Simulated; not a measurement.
# interstitial F in W: molecular dynamics

The plan is to see whether the interstitial stays in its void or moves on. The start is relaxed first. Runs: 170 steps of 3 fs under a Langevin thermostat at 1200 K; 290 steps of 2 fs under a Nosé-Hoover thermostat at 1680 K. The host cell (bcc) has 16 atoms; the extra atom is the last.

Method: DFT LDA, plane waves, PAW, scalar-relativistic, no spin polarisation.

**1. The structure to begin with**

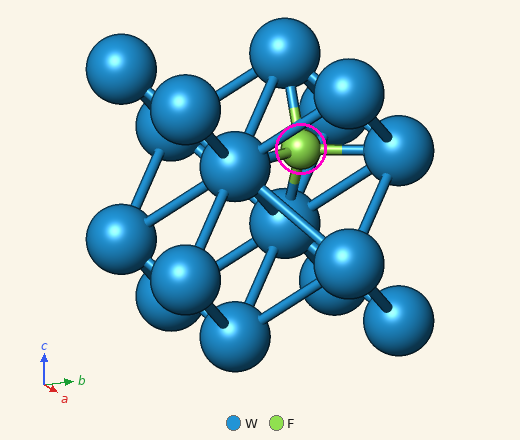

Start, viewed slightly off an axis; tungsten blue, fluorine green. Each atom of the cell is drawn once, at one copy chosen for all pictures, so bonds across the cell's faces may be missing. Ringed: F17.

Structure file:

```
CELL_PARAMETERS angstrom
6.32000 0.00000 0.00000
0.00000 6.32000 0.00000
0.00000 0.00000 6.32000
ATOMIC_POSITIONS crystal
W 0.00000 0.00000 0.00000
W 0.50000 0.00000 0.00000
W 0.00000 0.50000 0.00000
W 0.00000 0.00000 0.50000
W 0.25000 0.25000 0.25000
W 0.50000 0.50000 0.00000
W 0.50000 0.00000 0.50000
W 0.75000 0.25000 0.25000
W 0.00000 0.50000 0.50000
W 0.25000 0.75000 0.25000
W 0.25000 0.25000 0.75000
W 0.50000 0.50000 0.50000
W 0.75000 0.75000 0.25000
W 0.75000 0.25000 0.75000
W 0.25000 0.75000 0.75000
W 0.75000 0.75000 0.75000
F 0.12970 0.49848 0.24868
```

**2. Preparing the start**

The input, input.yaml:

```yaml
accuracy: low
crystal:
  lattice:
    - [6.32, 0.0, 0.0]
    - [0.0, 6.32, 0.0]
    - [0.0, 0.0, 6.32]
  atoms:
    - { symbol: W, position: [0.0, 0.0, 0.0] }
    - { symbol: W, position: [0.5, 0.0, 0.0] }
    - { symbol: W, position: [0.0, 0.5, 0.0] }
    - { symbol: W, position: [0.0, 0.0, 0.5] }
    - { symbol: W, position: [0.25, 0.25, 0.25] }
    - { symbol: W, position: [0.5, 0.5, 0.0] }
    - { symbol: W, position: [0.5, 0.0, 0.5] }
    - { symbol: W, position: [0.75, 0.25, 0.25] }
    - { symbol: W, position: [0.0, 0.5, 0.5] }
    - { symbol: W, position: [0.25, 0.75, 0.25] }
    - { symbol: W, position: [0.25, 0.25, 0.75] }
    - { symbol: W, position: [0.5, 0.5, 0.5] }
    - { symbol: W, position: [0.75, 0.75, 0.25] }
    - { symbol: W, position: [0.75, 0.25, 0.75] }
    - { symbol: W, position: [0.25, 0.75, 0.75] }
    - { symbol: W, position: [0.75, 0.75, 0.75] }
    - { symbol: F, position: [0.1296958, 0.4984802, 0.2486847] }
basis:
  ecutwfc: 420.0
kpoints:
  mp_grid: { grid: [2, 2, 2] }
hamiltonian:
  xc: lda
scf:
  occupations: { method: fermi_dirac, width: 0.1 }
  lower_state_search: "off"
relax:
  f_tol: 0.08
  max_steps: 25
  adjacent_minimum: "off"
```

The run is started by

```
dft run input.yaml --threads 2 --pin off --max-ram 5120MiB --backend cpu --events-out ev --progress --plain --runs-dir out
```

Standard output (excerpt; [...] marks lines left out):

```text
Warning: RAYON_NUM_THREADS=2 ignored (pool sized by the plan → 2); use --threads N
[...]
Pseudopotentials: kind: paw
Pseudopotential: W, paw, valence charge 14, recommended cutoff 420 eV (normal), W.paw
Pseudopotential: F, paw, valence charge 7, recommended cutoff 420 eV (normal), F.paw
Functional definition: SPW92
[...]
Crystal: 17 atoms, lattice volume = 252.436 Å³
Basis set: ecut = 420 eV, 4945 PW (Γ)
Bands: 139, of which v1, the nominal top of the filled ones, is band 116 counted from 1 (115 counted from 0)
Symmetry: 1 space group operations
Space group: P1 (ITA 1), of the structure as read, at distance tolerance 6.3e-5 Å
k-points: 8
[...]
SCF iter   1: F=—  HF=-162862.580868 eV  |F-HF|=—  |Δ(HF+E_count)|=         —  Δρ=1.77e-2  dr2=1.52e0  ethr=1.77e-3  ⟨swp⟩=4.6  Hψ=4081  notcnv=0
[...]
relax step   1: F+E_penalty+E_count = -162862.29044366 eV  Δ(F+E_penalty+E_count) = +0.000e0 eV  max|allowed force component| = 1.114e1 eV/Å  Δτ_max = 0.0000 Å  (6 SCF iters, dr2 threshold 1.00e-4 eV, accepted)
[...]
relax step   2: F+E_penalty+E_count = -162865.98445591 eV  Δ(F+E_penalty+E_count) = -3.694e0 eV  max|allowed force component| = 1.718e0 eV/Å  Δτ_max = 0.1991 Å  (6 SCF iters, dr2 threshold 1.00e-4 eV, accepted)
[...]
relax step   3: F+E_penalty+E_count = -162866.35648553 eV  Δ(F+E_penalty+E_count) = -3.720e-1 eV  max|allowed force component| = 6.055e-1 eV/Å  Δτ_max = 0.1608 Å  (6 SCF iters, dr2 threshold 1.00e-4 eV, accepted)
[...]
SCF iter   4: F=—  HF=-162866.511719 eV  |F-HF|=—  |Δ(HF+E_count)|=   4.94e-4  Δρ=1.72e-4  dr2=1.03e-4  ethr=4.12e-7  ⟨swp⟩=2.0  Hψ=1549  notcnv=0
[...]
```

**3. More of the same log: start relaxed**

Output, continued:

```text
SCF iter   5: F=-162866.511695 eV  HF=-162866.511702 eV  |F-HF|=7.15e-6  |Δ(HF+E_count)|=   1.71e-5  Δρ=7.56e-5  dr2=9.09e-6  ethr=4.46e-8  ⟨swp⟩=2.0  Hψ=1533  notcnv=0
SCF iter   6: F=-162866.511699 eV  HF=-162866.511700 eV  |F-HF|=9.38e-7  |Δ(HF+E_count)|=   2.32e-6  Δρ=1.57e-5  dr2=1.11e-6  ethr=3.93e-9  ⟨swp⟩=2.0  Hψ=3293  notcnv=0
SCF 4 converged in 6 iterations: F = -162866.511699 eV  dr2 = 1.11e-6
relax step   4: F+E_penalty+E_count = -162866.51169870 eV  Δ(F+E_penalty+E_count) = -1.552e-1 eV  max|allowed force component| = 6.495e-1 eV/Å  Δτ_max = 0.0928 Å  (6 SCF iters, dr2 threshold 2.29e-5 eV, accepted)
SCF iter   1: F=—  HF=-162866.569209 eV  |F-HF|=—  |Δ(HF+E_count)|=         —  Δρ=3.32e-3  dr2=7.57e-2  ethr=8.77e-5  ⟨swp⟩=2.8  Hψ=1994  notcnv=0  defer=6
preconditioner: auto → Kerker (q_TF=auto, 2.688 Å⁻¹)  [metal: Δε(μ)=0.082 eV  Ē_g=5.696 eV  σ=0.100 eV  W_gap=0.20  n_scr=80 (ndim 8)  ℏωp=23.5 eV  f_vac=0.000  D(μ)=7.64/eV (n_scr^D=56)]
SCF iter   2: F=—  HF=-162866.561779 eV  |F-HF|=—  |Δ(HF+E_count)|=   7.43e-3  Δρ=1.92e-3  dr2=2.86e-2  ethr=3.28e-5  ⟨swp⟩=1.2  Hψ=1282  notcnv=0  defer=4
SCF iter   3: F=—  HF=-162866.556653 eV  |F-HF|=—  |Δ(HF+E_count)|=   5.13e-3  Δρ=2.54e-4  dr2=2.20e-4  ethr=1.24e-5  ⟨swp⟩=2.0  Hψ=1484  notcnv=0  defer=4
iter 4 did not close the SCF: its close was put off for the readings that it lacked (scf_convergence_deferred on its scf_iter line)
SCF iter   4: F=-162866.556570 eV  HF=-162866.556591 eV  |F-HF|=2.05e-5  |Δ(HF+E_count)|=   6.20e-5  Δρ=9.72e-5  dr2=2.33e-5  ethr=9.51e-8  ⟨swp⟩=2.0  Hψ=1555  notcnv=0  defer=4
iter 5 did not close the SCF: its close was put off for the readings that it lacked (scf_convergence_deferred on its scf_iter line)
SCF iter   5: F=-162866.556585 eV  HF=-162866.556586 eV  |F-HF|=1.32e-6  |Δ(HF+E_count)|=   4.41e-6  Δρ=2.57e-5  dr2=1.74e-6  ethr=1.01e-8  ⟨swp⟩=2.0  Hψ=1531  notcnv=0  defer=4
SCF iter   6: F=-162866.556586 eV  HF=-162866.556586 eV  |F-HF|=6.67e-8  |Δ(HF+E_count)|=   3.41e-7  Δρ=5.46e-6  dr2=9.27e-8  ethr=7.53e-10  ⟨swp⟩=1.0  Hψ=2680  notcnv=0
SCF 5 converged in 6 iterations: F = -162866.556586 eV  dr2 = 9.27e-8
relax step   5: F+E_penalty+E_count = -162866.55658598 eV  Δ(F+E_penalty+E_count) = -4.489e-2 eV  max|allowed force component| = 5.327e-2 eV/Å  Δτ_max = 0.0278 Å  (6 SCF iters, dr2 threshold 5.24e-5 eV, accepted)
iter 1 solved again at ethr=4.03e-11 eV; its pass at ethr=3.10e-3 eV (dr2=9.32e-8 eV) is discarded
SCF iter   1: F=—  HF=-162866.556586 eV  |F-HF|=—  |Δ(HF+E_count)|=         —  Δρ=5.47e-6  dr2=9.31e-8  ethr=4.03e-11  ⟨swp⟩=1.0  Hψ=2624  notcnv=0  defer=4
preconditioner: auto → Kerker (q_TF=auto, 2.688 Å⁻¹)  [metal: Δε(μ)=0.089 eV  Ē_g=5.696 eV  σ=0.100 eV  W_gap=0.22  n_scr=80 (ndim 8)  ℏωp=23.5 eV  f_vac=0.000  D(μ)=7.69/eV (n_scr^D=56)]
iter 2 did not close the SCF: its close was put off for the readings that it lacked (scf_convergence_deferred on its scf_iter line)
SCF iter   2: F=-162866.556586 eV  HF=-162866.556586 eV  |F-HF|=2.30e-8  |Δ(HF+E_count)|=   1.51e-8  Δρ=2.95e-6  dr2=3.38e-8  ethr=4.03e-11  ⟨swp⟩=2.0  Hψ=1305  notcnv=0  defer=4
iter 3 did not close the SCF: its close was put off for the readings that it lacked (scf_convergence_deferred on its scf_iter line)
SCF iter   3: F=-162866.556586 eV  HF=-162866.556586 eV  |F-HF|=2.44e-9  |Δ(HF+E_count)|=   8.29e-9  Δρ=8.57e-7  dr2=2.88e-9  ethr=1.46e-11  ⟨swp⟩=2.0  Hψ=1482  notcnv=0  defer=4
iter 4 did not close the SCF: its close was put off for the readings that it lacked (scf_convergence_deferred on its scf_iter line)
SCF iter   4: F=-162866.556586 eV  HF=-162866.556586 eV  |F-HF|=1.75e-10  |Δ(HF+E_count)|=  6.69e-10  Δρ=1.56e-7  dr2=1.93e-10  ethr=1.25e-12  ⟨swp⟩=2.0  Hψ=1526  notcnv=0  defer=4
iter 5 did not close the SCF: its close was put off for the readings that it lacked (scf_convergence_deferred on its scf_iter line)
SCF iter   5: F=-162866.556586 eV  HF=-162866.556586 eV  |F-HF|=2.91e-11  |Δ(HF+E_count)|=  2.91e-11  Δρ=3.10e-8  dr2=6.90e-12  ethr=1.00e-12  ⟨swp⟩=1.0  Hψ=1108  notcnv=0  defer=4
SCF iter   6: F=-162866.556586 eV  HF=-162866.556586 eV  |F-HF|=0.00e0  |Δ(HF+E_count)|=    0.00e0  Δρ=5.81e-9  dr2=1.76e-13  ethr=1.00e-12  ⟨swp⟩=1.0  Hψ=2252  notcnv=0
SCF 6 converged in 6 iterations: F = -162866.556586 eV  dr2 = 1.76e-13
relax step   6: F+E_penalty+E_count = -162866.55658602 eV  Δ(F+E_penalty+E_count) = -4.310e-8 eV  max|allowed force component| = 5.328e-2 eV/Å  Δτ_max = 0.0000 Å  (6 SCF iters, accepted)
SCF converged after 6 iterations
Free energy (F): -162866.556586 eV
Harris-Foulkes:  -162866.556586 eV  (|F-HF|=0.00e0)
Internal energy: -162866.305383 eV  (E = F + TS)
E sigma→0 (E₀):  -162866.430985 eV
Entropy (-TS):   -0.251203 eV (-14.777 meV/atom)
Fermi energy:    22.799604 eV
--- Per-component energies (eV) ---
  E_band       = -1213.818482
  E_kinetic    = 7452.740150
  E_local      = -9966.005689  (includes V_loc(G=0)·N_el)
  E_nonlocal   = 188.199353
  E_hartree    = 3602.493108
  E_xc         = -4329.714361
  E_vxc        = -3938.289929  (∫ρ·V_xc dr)
  E_paw        = -133147.064992  (= ΣΔE_a)
  E_vpaw       = -2155.449578  (= ΣTr[D̂ρ^β])
  E_aug_tail   = 0.000998  (compensation charges beyond the density's cutoff)
  E_ewald      = -26671.597650
  E_core_change = 4.643699  (= ΣΔE_core)
  E_smearing   = -0.251203  (= −TS)
  E_closure    = -0.000000  (closes the sum)
  Σ components = -162866.556586   (vs F -162866.556586, Δ=0.00e0)
--- Forces (eV/Å), atoms counted from 1 ---
  atom   1  W     -0.04429999     0.00019310     0.03213855
  atom   2  W     -0.02643085    -0.00085477     0.01266986
  atom   3  W     -0.01016186    -0.00011496     0.01508164
  atom   4  W     -0.04447160     0.00020695    -0.03232548
  atom   5  W      0.01745221     0.00715433    -0.00018638
  atom   6  W      0.01756475     0.00023011     0.05302427
  atom   7  W     -0.02706815    -0.00088724    -0.01370253
  atom   8  W     -0.01771883     0.05149863     0.00012875
  atom   9  W     -0.01096366    -0.00003528    -0.01505141
  atom  10  W      0.01860343    -0.00710013    -0.00011140
  atom  11  W      0.04462804     0.03055048     0.00028484
  atom  12  W      0.01585859     0.00020198    -0.05327631
  atom  13  W     -0.01526600    -0.05175399     0.00009891
  atom  14  W      0.02291597     0.01121259    -0.00057693
  atom  15  W      0.04448215    -0.03082476     0.00030122
  atom  16  W      0.02387848    -0.01215656    -0.00060291
  atom  17  F     -0.00901393     0.00248008     0.00212011
  max |Σ_I F_I| component: 1.48e-5 eV/Å
--- Relaxed structure (6 steps of the walk, 6 accepted, 0 SCFs on fresh bases) ---
  F+E_penalty+E_count = -162866.55658602 eV   max|allowed force component| = 5.328e-2 eV/Å
  atoms:
    - { symbol: W, position: [-0.0008529022697656873, -8.611185950219332e-5, -0.0023671591700956786] }
    - { symbol: W, position: [0.504609547922021, -8.699926820442599e-5, -0.004960824180005972] }
    - { symbol: W, position: [-0.021415371879509627, 0.49992598567003266, -0.02794873168145533] }
    - { symbol: W, position: [-0.0008474019771575472, -8.652986096201755e-5, 0.5022227542657027] }
    - { symbol: W, position: [0.2719073028404255, 0.22202640578018368, 0.24993637268502292] }
    - { symbol: W, position: [0.5033525548557435, 0.49991406857386217, -0.0027199793364112764] }
    - { symbol: W, position: [0.5046181527037057, -8.697639669841972e-5, 0.5048321764376361] }
    - { symbol: W, position: [0.7471941522465022, 0.2472812725062635, 0.24992633417436677] }
    - { symbol: W, position: [-0.021368869193494597, 0.4999246426789766, 0.5277579685206581] }
    - { symbol: W, position: [0.27184973374821847, 0.7777548659193437, 0.24993511168080218] }
    - { symbol: W, position: [0.25141200363634997, 0.24763487987963592, 0.7499250249489379] }
    - { symbol: W, position: [0.5033674942143965, 0.499914396875813, 0.5025695556420405] }
    - { symbol: W, position: [0.7471719038626319, 0.752543816559034, 0.24992668642650015] }
    - { symbol: W, position: [0.7459620730234425, 0.2450252037422127, 0.7499236947138503] }
    - { symbol: W, position: [0.25140853720749706, 0.7521992285483563, 0.749924575293341] }
    - { symbol: W, position: [0.7459502380239518, 0.7548235405129468, 0.7499236386424031] }
    - { symbol: F, position: [0.12537665103504095, 0.4998585101387052, 0.24987750093670613] }
```

It took 24 s on 2 threads of Intel Xeon 6975P-C (Granite Rapids), shared host; peak memory 0.78 GiB.

Relaxation path:

| step | energy from step 1 (eV/cell) | largest force component (eV/Å) |
| --- | --- | --- |
| 1 | 0.0000 | 11.1424 |
| 2 | -3.6940 | 1.7179 |
| 3 | -4.0660 | 0.6055 |
| 4 | -4.2213 | 0.6495 |
| 5 | -4.2661 | 0.0533 |
| 6 | -4.2661 | 0.0533 |

Step 1 is the start. Step 6 solves the same geometry again.

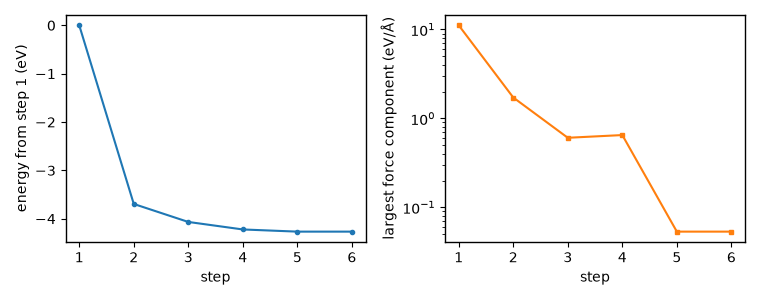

Energy and largest force along the relaxation.

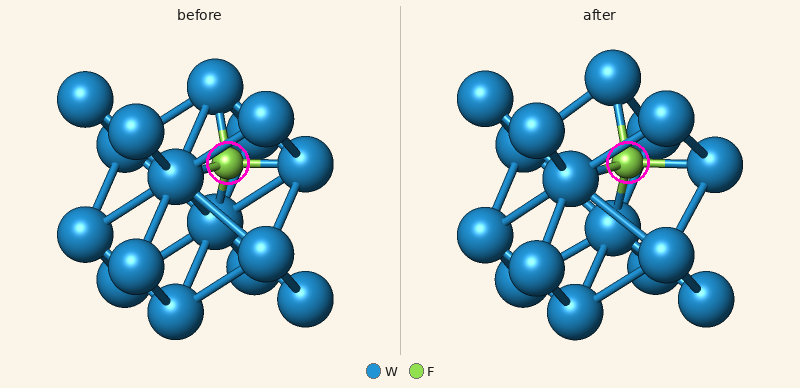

Before and after, at one scale. Each atom of the cell is drawn once, at one copy chosen for all pictures, so bonds across the cell's faces may be missing.

The largest move, 0.22 Å, is shared by several atoms, W5 among them.

**4. Run 1**

170 steps of 3 fs under a Langevin thermostat at 1200 K, from the relaxed start.

The input, input.yaml:

```yaml
accuracy: low
crystal:
  lattice:
    - [6.32, 0.0, 0.0]
    - [0.0, 6.32, 0.0]
    - [0.0, 0.0, 6.32]
  atoms:
    - { symbol: W, position: [-0.0008529, -8.611e-05, -0.00236716] }
    - { symbol: W, position: [0.50460955, -8.7e-05, -0.00496082] }
    - { symbol: W, position: [-0.02141537, 0.49992599, -0.02794873] }
    - { symbol: W, position: [-0.0008474, -8.653e-05, 0.50222275] }
    - { symbol: W, position: [0.2719073, 0.22202641, 0.24993637] }
    - { symbol: W, position: [0.50335255, 0.49991407, -0.00271998] }
    - { symbol: W, position: [0.50461815, -8.698e-05, 0.50483218] }
    - { symbol: W, position: [0.74719415, 0.24728127, 0.24992633] }
    - { symbol: W, position: [-0.02136887, 0.49992464, 0.52775797] }
    - { symbol: W, position: [0.27184973, 0.77775487, 0.24993511] }
    - { symbol: W, position: [0.251412, 0.24763488, 0.74992502] }
    - { symbol: W, position: [0.50336749, 0.4999144, 0.50256956] }
    - { symbol: W, position: [0.7471719, 0.75254382, 0.24992669] }
    - { symbol: W, position: [0.74596207, 0.2450252, 0.74992369] }
    - { symbol: W, position: [0.25140854, 0.75219923, 0.74992458] }
    - { symbol: W, position: [0.74595024, 0.75482354, 0.74992364] }
    - { symbol: F, position: [0.12537665, 0.49985851, 0.2498775] }
basis:
  ecutwfc: 420.0
kpoints:
  mp_grid: { grid: [2, 2, 2] }
hamiltonian:
  xc: lda
scf:
  occupations: { method: fermi_dirac, width: 0.1 }
  lower_state_search: "off"
md:
  timestep: 3.0
  n_steps: 170
  ensemble: nvt_langevin
  temperature: 1200.0
  initial_velocities: maxwell_boltzmann
  seed: 865525
  friction: 0.005
```

The run is started by

```
dft run input.yaml --threads 2 --pin off --max-ram 5120MiB --backend cpu --events-out ev --progress --plain --runs-dir out
```

Standard output (excerpt; [...] marks lines left out):

```text
Warning: md: disabling space-group detection — thermal motion breaks the input geometry's symmetry, so no spatial operation reduces the k-mesh or symmetrises the density; time reversal is kept, so that k and −k are solved as one point where they differ and the mesh holds both, and exact [...]
Warning: RAYON_NUM_THREADS=2 ignored (pool sized by the plan → 2); use --threads N
[...]
[... 3 set-up lines as earlier in the session ...]
[...]
md step    18: t =    54.00 fs  T =   439.6 K  F+E_penalty+E_count = -162864.93491505 eV  E_kin = 0.965971 eV  (5 SCF iters)
[...]
md step    27: t =    81.00 fs  T =   610.0 K  F+E_penalty+E_count = -162864.97567332 eV  E_kin = 1.340362 eV  (6 SCF iters)
[...]
md step    36: t =   108.00 fs  T =   869.6 K  F+E_penalty+E_count = -162864.88829173 eV  E_kin = 1.910931 eV  (6 SCF iters)
md step    37: t =   111.00 fs  T =   896.8 K  F+E_penalty+E_count = -162864.89524074 eV  E_kin = 1.970537 eV  (6 SCF iters)
md step    38: t =   114.00 fs  T =   898.1 K  F+E_penalty+E_count = -162864.88089434 eV  E_kin = 1.973401 eV  (5 SCF iters)
```

**5. The output, continued: dynamics from the start**

The log, continued (excerpt; [...] marks lines left out):

```text
md step    39: t =   117.00 fs  T =   886.8 K  F+E_penalty+E_count = -162864.84943062 eV  E_kin = 1.948705 eV  (6 SCF iters)
[...]
md step    61: t =   183.00 fs  T =   896.5 K  F+E_penalty+E_count = -162865.24231969 eV  E_kin = 1.969964 eV  (6 SCF iters)
[...]
md step    83: t =   249.00 fs  T =  1057.6 K  F+E_penalty+E_count = -162865.25129850 eV  E_kin = 2.324045 eV  (5 SCF iters)
[...]
  atom   3  W     -0.05514405     0.46437584    -1.59663169
  atom   4  W     -1.86273348    -0.01104687    -1.63902017
  atom   5  W     -1.33733078     2.09916630     0.85084217
  atom   6  W      1.76973848    -0.35729185    -2.54565799
  atom   7  W      2.21063270    -1.25355353    -0.98192483
  atom   8  W     -0.58073383     0.96234498     0.32991322
[...]
--- MD trajectory: 170 steps, t = 0.0 → 510.0 fs ---
  final state: T = 1586.5 K   F+E_penalty+E_count = -162864.17472165 eV   E_kin = 3.486310 eV
```

Wall time 11 min (2 threads of Intel Xeon 6975P-C (Granite Rapids), shared host); peak memory 1 GiB.

**6. The trajectory**

One step in 9; energies are changes from step 0; msd is the mean square displacement from the start, the centre of mass held:

| time (fs) | T (K) | potential energy change (meV/atom) | msd F (Å²) | msd W (Å²) |
| --- | --- | --- | --- | --- |
| 0.0 | 1129 | 0.0 | 0.000 | 0.000 |
| 27.0 | 643 | 55.0 | 0.013 | 0.008 |
| 54.0 | 440 | 95.4 | 0.028 | 0.016 |
| 81.0 | 610 | 93.0 | 0.050 | 0.017 |
| 108.0 | 870 | 98.1 | 0.027 | 0.015 |
| 135.0 | 879 | 95.0 | 0.027 | 0.013 |
| 162.0 | 837 | 74.4 | 0.014 | 0.011 |
| 189.0 | 768 | 87.9 | 0.008 | 0.012 |
| 216.0 | 688 | 107.5 | 0.002 | 0.013 |
| 243.0 | 984 | 76.4 | 0.002 | 0.011 |
| 270.0 | 1120 | 92.0 | 0.021 | 0.013 |
| 297.0 | 930 | 129.2 | 0.017 | 0.019 |
| 324.0 | 1011 | 135.7 | 0.049 | 0.022 |
| 351.0 | 1008 | 143.4 | 0.024 | 0.023 |
| 378.0 | 1189 | 140.6 | 0.023 | 0.022 |
| 405.0 | 1161 | 141.2 | 0.021 | 0.021 |
| 432.0 | 1469 | 130.8 | 0.048 | 0.021 |
| 459.0 | 934 | 179.0 | 0.112 | 0.026 |
| 486.0 | 738 | 199.7 | 0.061 | 0.027 |
| 510.0 | 1587 | 140.1 | 0.042 | 0.020 |

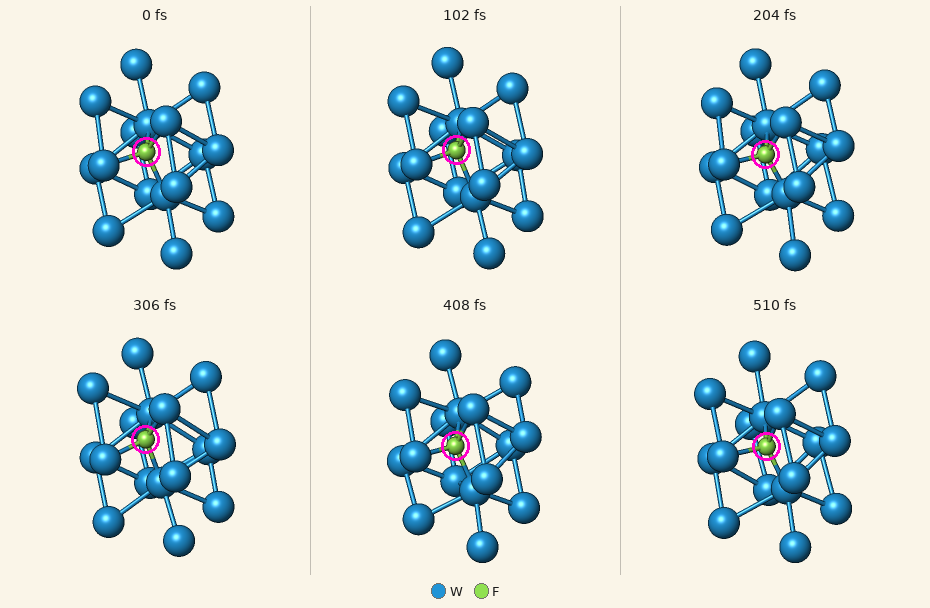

The system at six times, viewed from a free direction. Each atom of the cell is drawn once, at one copy chosen for all pictures, so bonds across the cell's faces may be missing. Atoms are followed across the cell's faces. Sticks are the contacts of the first frame, kept unless stretched by 40 %.

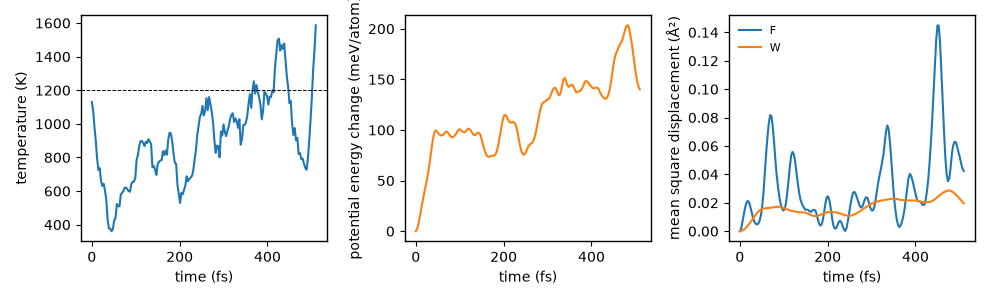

Traces against time; each panel has its own scale. The dashed line is the set temperature.

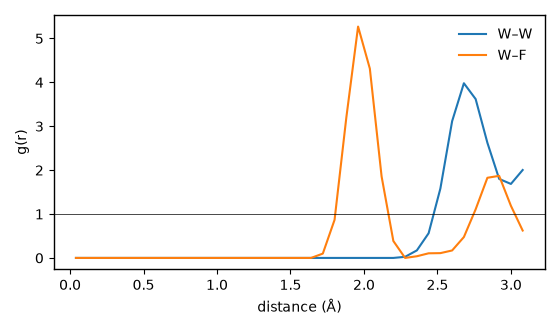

Pair distribution functions over the second half of the run, in bins of 0.08 Å, lightly smoothed, out to 3.2 Å.

First peaks of g(r) (not always the tallest), and, where a minimum follows, the mean number of second-named atoms round a first-named one up to the next minimum:

| pair | peak (Å) | height | minimum (Å) | neighbours |
| --- | --- | --- | --- | --- |
| W–W | 2.68 | 4.0 | - | - |
| W–F | 1.96 | 5.3 | 2.28 | 0.2 |

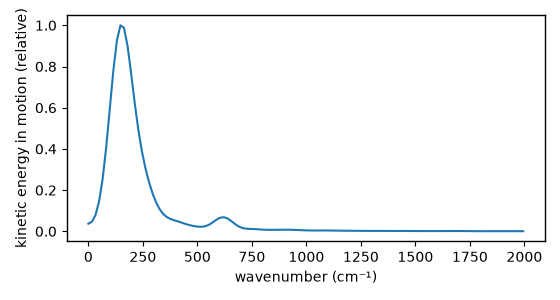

Power spectrum of the mass-weighted velocities; a run of 510 fs resolves no finer than about 130 cm⁻¹.

Maxima of the velocity power spectrum (cm⁻¹, relative height; resolution about 130 cm⁻¹): 150 (100).

(Continued in part 2 of 3.)
